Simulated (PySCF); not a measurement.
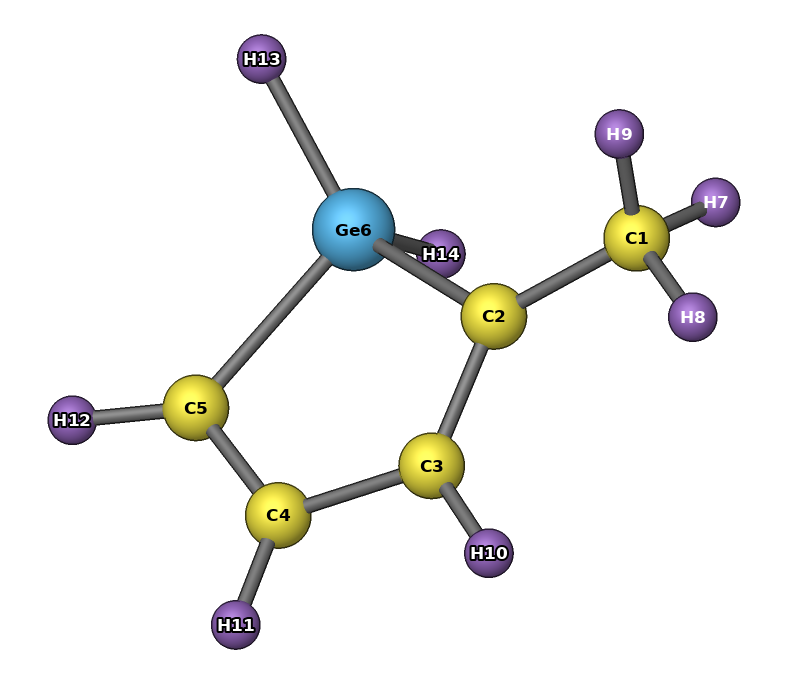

The questions are on isotropic NMR shieldings of the H atoms. Geometry: a distorted geometry made from a computed GFN2-xTB structure, not a minimum. Properties computed with GIAO PBE0/pcSseg-1 NMR shielding, non-relativistic, gas phase (PySCF 2.14.0).

List the isotropic NMR shieldings of the H atoms.

```
atom  σ (ppm)
  H7    29.65
  H8    28.14
  H9    30.10
 H10    24.58
 H11    24.05
 H12    24.33
 H13    25.50
 H14    26.82
```

Cost: the PBE0/pcSseg-1 NMR shielding run behind this (14 atoms in its input) needed 27 s of wall time on one thread (processor not recorded).
